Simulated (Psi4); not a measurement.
**Run report: ClF, geometry relaxation (part 1 of 3)**

ClF (chlorine monofluoride), SMILES FCl, computed with wB97X-D/cc-pVTZ, RKS (Psi4 1.11).

The geometry comes from this level: PBE0-D4/def2-TZVP.

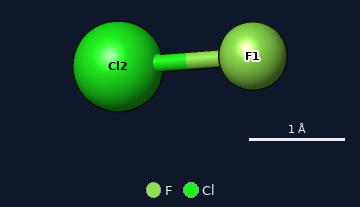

The input geometry (ball-and-stick view, seen at a tilt; atoms are numbered from 1 in the order of the input). Bond lengths as drawn: Cl–F 1.62 Å.

## The input (clf.inp)
```
memory 1600 mb

molecule {
  0 1
  F      0.00000000     0.00000000     0.05912953
  Cl     0.00000000     0.00000000     3.11986224
  units bohr
  symmetry c1
}

set {
  basis cc-pVTZ
  reference rks
  puream true
  scf_type pk
  dft_radial_points 99
  dft_spherical_points 590
  g_convergence gau_tight
  geom_maxiter 50
}

result, w = opt("wb97x-d", return_wfn=True)
```

Machine: 1 thread of AMD EPYC (Zen 3), 24 GiB of memory available, shared host.

Run as:
```bash
psi4 -n 1 clf.inp clf.out
```

## What the program printed
```
Psi4 1.11 release

gradient() will perform analytic gradient computation.

   => Loading Basis Set <=

    Name: CC-PVTZ
    Role: ORBITAL
    Keyword: BASIS

   => WB97X-D: Empirical Dispersion <=

    Chai and Head-Gordon Dispersion Correction

        s6 =       1.000000

         ---------------------------------------------------------
                                   SCF
                              RKS Reference
                        1 Threads,   1525 MiB Core
         ---------------------------------------------------------

  ==> Geometry <==

    Molecular point group: c1
    Full point group: C_inf_v

    Geometry (in Bohr), charge = 0, multiplicity = 1:

       Center              X                  Y                   Z               Mass
    ------------   -----------------  -----------------  -----------------  -----------------
         F            0.000000000000     0.000000000000    -1.983245387590    18.998403162730
         CL           0.000000000000     0.000000000000     1.077487322410    34.968852682000

  Running in c1 symmetry.

  Rotational constants: A = ************  B =      0.52201  C =      0.52201 [cm^-1]
  Rotational constants: A = ************  B =  15649.33821  C =  15649.33821 [MHz]
  Nuclear repulsion =   49.988030480453162

  Charge       = 0
  Multiplicity = 1
  Electrons    = 26
  Nalpha       = 13
  Nbeta        = 13

  ==> Algorithm <==

  SCF Algorithm Type is PK.
  DIIS enabled.
  MOM disabled.
  Fractional occupation disabled.
  Guess Type is SAD.
  Energy threshold   = 1.00e-08
  Density threshold  = 1.00e-08
  Integral threshold = 1.00e-12

  ==> Primary Basis <==

  Basis Set: CC-PVTZ
    Blend: CC-PVTZ
    Number of shells: 22
    Number of basis functions: 64
    Number of Cartesian functions: 74
    Spherical Harmonics?: true
    Max angular momentum: 3

  ==> DFT Potential <==

   => LibXC <=

    Version 7.1.2

   => Composite Functional: WB97X-D <=

    wB97X-D Hyb-GGA Exchange-Correlation Functional

    Deriv               =              1
    GGA                 =           TRUE
    Meta                =          FALSE

    Exchange Hybrid     =           TRUE
    MP2 Hybrid          =          FALSE

   => Exchange-Correlation Functionals <=

    1.0000   wB97X-D range-separated functional

   => Exact (HF) Exchange <=

    0.7780            HF,LR [omega = 0.2000]
    0.2220               HF

   => LibXC Density Thresholds  <==

    XC_HYB_GGA_XC_WB97X_D:  1.00E-14

   => Molecular Quadrature <=

    Radial Scheme          =       TREUTLER
    Pruning Scheme         =           NONE
    Nuclear Scheme         =       TREUTLER

    Blocking Scheme        =         OCTREE
    BS radius alpha        =              1
    Pruning alpha          =              1
    Radial Points          =             99
    Spherical Points       =            590
    Total Points           =         109293
    Total Blocks           =            885
    Max Points             =            256
    Max Functions          =             64
    Weights Tolerance      =       1.00E-15

  ==> Integral Setup <==

  Using in-core PK algorithm.
   Calculation information:
      Number of atoms:                   2
      Number of AO shells:              22
      Number of primitives:             86
      Number of atomic orbitals:        74
      Number of basis functions:        64

      Integral cutoff                 1.00e-12
      Number of threads:                 1

  Performing in-core PK
  Using 6492720 doubles for integral storage.
  We computed 32131 shell quartets total.
  Whereas there are 32131 unique shell quartets.

  Computing range-separated integrals for PK
  We computed 32131 wK shell quartets total.
  Whereas there are 32131 wK unique shell quartets.

  ==> DiskJK: Disk-Based J/K Matrices <==

    J tasked:                  Yes
    K tasked:                  Yes
    wK tasked:                 Yes
    Omega:               2.000E-01
    Memory [MiB]:              955
    Schwarz Cutoff:          1E-12

  Cached 100.0% of DFT collocation blocks in 0.184 [GiB].

  Minimum eigenvalue in the overlap matrix is 1.1405023469E-02.
  Reciprocal condition number of the overlap matrix is 3.4076019182E-03.
    Using symmetric orthogonalization.

  ==> Pre-Iterations <==

  SCF Guess: Superposition of Atomic Densities via on-the-fly atomic UHF (no occupation information).

   -------------------------
    Irrep   Nso     Nmo
   -------------------------
     A         64      64
   -------------------------
    Total      64      64
   -------------------------

  ==> Iterations <==

                        Total Energy        Delta E     RMS |[F,P]|

   @RKS iter SAD:  -559.77216616859482   -5.59772e+02   0.00000e+00
   @RKS iter   1:  -559.96191090102434   -1.89745e-01   4.23523e-03 DIIS/ADIIS
   @RKS iter   2:  -559.97156930232927   -9.65840e-03   3.47773e-03 DIIS/ADIIS
   @RKS iter   3:  -559.98308846208181   -1.15192e-02   1.02181e-03 DIIS/ADIIS
   @RKS iter   4:  -559.98432003646940   -1.23157e-03   1.16363e-04 DIIS/ADIIS
   @RKS iter   5:  -559.98434797421612   -2.79377e-05   3.61017e-05 DIIS
   @RKS iter   6:  -559.98435053299920   -2.55878e-06   5.48903e-06 DIIS
   @RKS iter   7:  -559.98435062357726   -9.05781e-08   1.25141e-06 DIIS
   @RKS iter   8:  -559.98435062801968   -4.44243e-09   4.05972e-07 DIIS
   @RKS iter   9:  -559.98435062834949   -3.29806e-10   2.51800e-08 DIIS
   @RKS iter  10:  -559.98435062835085   -1.36424e-12   3.74578e-09 DIIS
  Energy and wave function converged.

  ==> Post-Iterations <==

   Electrons on quadrature grid:
      Ntotal   =   26.0000002468 ; deviation = 2.468e-07

    Orbital Energies [Eh]
    ---------------------

    Doubly Occupied:

       1A   -101.811907     2A    -24.862572     3A     -9.666430
       4A     -7.420302     5A     -7.402538     6A     -7.402538
       7A     -1.350239     8A     -0.933264     9A     -0.624702
      10A     -0.581601    11A     -0.581601    12A     -0.415418
      13A     -0.415418

    Virtual:

      14A     -0.032769    15A      0.401676    16A      0.409301
      17A      0.409301    18A      0.471620    19A      0.502330
      20A      0.502330    21A      0.518071    22A      0.518071
      23A      0.663013    24A      0.885165    25A      0.892906
      26A      0.892906    27A      1.529503    28A      1.812716
      29A      1.812716    30A      1.870132    31A      1.870132
      32A      1.940233    33A      1.961545    34A      1.961545
      35A      1.974119    36A      1.974120    37A      2.134111
      38A      2.134111    39A      2.238065    40A      2.246575
      41A      2.246576    42A      2.253094    43A      2.253094
      44A      2.505875    45A      2.790856    46A      2.790856
      47A      3.129999    48A      4.262701    49A      4.641911
      50A      4.641911    51A      5.388115    52A      6.913937
      53A      6.913943    54A      6.929510    55A      6.929510
      56A      6.999399    57A      6.999399    58A      7.080787
      59A      8.313025    60A      8.313030    61A      8.536434
      62A      8.536434    63A      8.840850    64A     10.463602

    Final Occupation by Irrep:
              A
    DOCC [    13 ]
    NA   [    13 ]
    NB   [    13 ]

  @RKS Final Energy:  -559.98435062835085

   => Energetics <=

    Nuclear Repulsion Energy =             49.9880304804531619
    One-Electron Energy =                -873.7103987164402952
    Two-Electron Energy =                 291.8056419950398208
    DFT Exchange-Correlation Energy =     -28.0676187135432862
    Empirical Dispersion Energy =          -0.0000056738601767
    VV10 Nonlocal Energy =                  0.0000000000000000
    Total Energy =                       -559.9843506283508532

Computation Completed

Properties will be evaluated at   0.000000,   0.000000,   0.000000 [a0]

Properties computed using the SCF density matrix

 Multipole Moments:

 ------------------------------------------------------------------------------------
     Multipole            Electronic (a.u.)      Nuclear  (a.u.)        Total (a.u.)
 ------------------------------------------------------------------------------------

 L = 1.  Multiply by 2.5417464519 to convert [e a0] to [Debye]
 Dipole X            :         -0.0000000            0.0000000           -0.0000000
 Dipole Y            :          0.0000000            0.0000000            0.0000000
 Dipole Z            :         -0.1097914            0.4680760            0.3582846
 Magnitude           :                                                    0.3582846

 ------------------------------------------------------------------------------------

	total time  =          5 seconds =       0.08 minutes

         ------------------------------------------------------------
                                   SCF GRAD
         ------------------------------------------------------------

  ==> Geometry <==

    Molecular point group: c1
    Full point group: C_inf_v

    Geometry (in Bohr), charge = 0, multiplicity = 1:

       Center              X                  Y                   Z               Mass
    ------------   -----------------  -----------------  -----------------  -----------------
         F            0.000000000000     0.000000000000    -1.983245387590    18.998403162730
         CL           0.000000000000     0.000000000000     1.077487322410    34.968852682000

  Nuclear repulsion =   49.988030480453162

  ==> Basis Set <==

  Basis Set: CC-PVTZ
    Blend: CC-PVTZ
    Number of shells: 22
    Number of basis functions: 64
    Number of Cartesian functions: 74
    Spherical Harmonics?: true
    Max angular momentum: 3

  ==> DirectJKGrad: Integral-Direct SCF Gradients <==

    Gradient:                    1
    J tasked:                  Yes
    K tasked:                  Yes
    wK tasked:                 Yes
    Omega:               2.000E-01
    Integrals threads:           1
    Schwarz Cutoff:          1E-12

   => Molecular Quadrature <=

    Radial Scheme          =       TREUTLER
    Pruning Scheme         =           NONE
    Nuclear Scheme         =       TREUTLER

    Blocking Scheme        =         OCTREE
    BS radius alpha        =              1
    Pruning alpha          =              1
    Radial Points          =             99
    Spherical Points       =            590
    Total Points           =         109293
    Total Blocks           =            885
    Max Points             =            256
    Max Functions          =             64
    Weights Tolerance      =       1.00E-15

  -Total Gradient:
     Atom            X                  Y                   Z
    ------   -----------------  -----------------  -----------------
       1       -0.000000000000    -0.000000000000     0.004969328500
       2       -0.000000000000    -0.000000000000    -0.004971638026

	total time  =          7 seconds =       0.12 minutes

    			-----------------------------------------

    			 OPTKING 3.0: for geometry optimizations

    			        with contributions from

    			-----------------------------------------

	                            ===> Fragment 1 <==

	 Z (Atomic Numbers)          Masses                          Geom
	       9.000000            18.998403          0.00000000  0.00000000 -1.98324539
	      17.000000            34.968853          0.00000000  0.00000000  1.07748732

	 - Coordinate -           - BOHR/RAD -       - ANG/DEG -
	 R(1,2)           =         3.060733           1.619670

	        --- Internal Coordinate Step in ANG or DEG, aJ/ANG or AJ/DEG ---
	-------------------------------------------------------------------------------
	           Coordinate      Previous         Force          Change          New
	           ----------      --------        ------          ------        ------
	               R(1,2)       1.61967        0.04095        0.00553       1.62520
	-------------------------------------------------------------------------------

	                                 ==> Convergence Check <==

	Measures of convergence in internal coordinates in au.

	Criteria marked as inactive (o), active & met (*), and active & unmet ( ).

	----------------------------------------------------------------------------------------------~
	   Step    Total Energy     Delta E     Max Force     RMS Force      Max Disp      RMS Disp   ~
	----------------------------------------------------------------------------------------------~
	  Convergence Criteria              o    1.50e-05 *    1.00e-05 *    6.00e-05 *    4.00e-05 *~
	----------------------------------------------------------------------------------------------~
	     1    -559.98435063   -5.60e+02 o    4.97e-03      4.97e-03      1.04e-02      1.04e-02    ~
	----------------------------------------------------------------------------------------------

Next Geometry in Ang
	Fragment 1 (Ang)

	    F   0.0000000000   0.0000000000  -1.0522511476
	   Cl   0.0000000000   0.0000000000   0.5729446211
```

Time and hardware: the Psi4 run behind this (2 atoms in its input) took 48 s on one thread of AMD EPYC 7B13 (Zen 3). The machine was shared, so the time is rough.
